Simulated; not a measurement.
Input of the run:

```
crystal:
  lattice:
    - [2.9206433348, 0.0, 0.0]
    - [-1.4603216674, 2.5293513234, 0.0]
    - [0.0, 0.0, 5.3932413553]
  atoms:
    - { symbol: Cd, position: [0.3333333333, 0.6666666667, 0.75] }
    - { symbol: Cd, position: [0.6666666667, 0.3333333333, 0.25] }
basis:
  ecutwfc: 600
  ecutrho_ratio: 5
kpoints:
  mp_grid: { grid: [16, 16, 8] }
  band_path:
    path:
      - [[0.0, 0.0, 0.0], [0.5, 0.0, 0.0], [0.33333333, 0.33333333, 0.0], [0.0, 0.0, 0.0], [0.0, 0.0, 0.5], [0.5, 0.0, 0.5], [0.33333333, 0.33333333, 0.5], [0.0, 0.0, 0.5]]
      - [[0.5, 0.0, 0.5], [0.5, 0.0, 0.0]]
      - [[0.33333333, 0.33333333, 0.5], [0.33333333, 0.33333333, 0.0]]
    npoints: 14
hamiltonian:
  xc: lda
scf:
  occupations: { method: gaussian, width: 0.05 }
output:
  forces: true
  stress: true
  eigenvalues: true
  populations: true
  dos: { projected: true, de: 0.02, nscf_kmesh: { grid: [24, 24, 12] } }
  bader: true
```

Predict the main features of the band structure and density of states. The path is Γ–M–K–Γ–A–L–H–A|L–M|H–K.

A metal: 3 bands cross the Fermi level along this path. At K the nearest levels lie 0.16 eV below and 0.22 eV above the Fermi level. The density of states at the Fermi level is about 0.43 per eV and cell (mean within 0.25 eV), or 0.21 per atom.

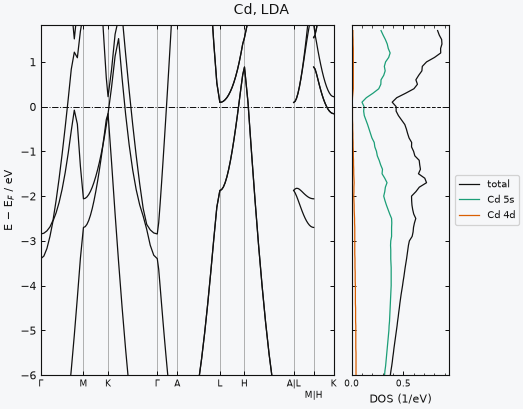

Band structure and density of states. Energies are counted from the Fermi level. The partial curves are projected on Löwdin-orthogonalised atomic shells; they sum to less than the total at higher energies, where shells without a projector contribute.

Figure made from data computed with an electronic-structure code.

Run time: the LDA single point behind this (2 atoms in its input) took 8.2 s (wall time) on 4 threads (processor not recorded). The program was a development build.
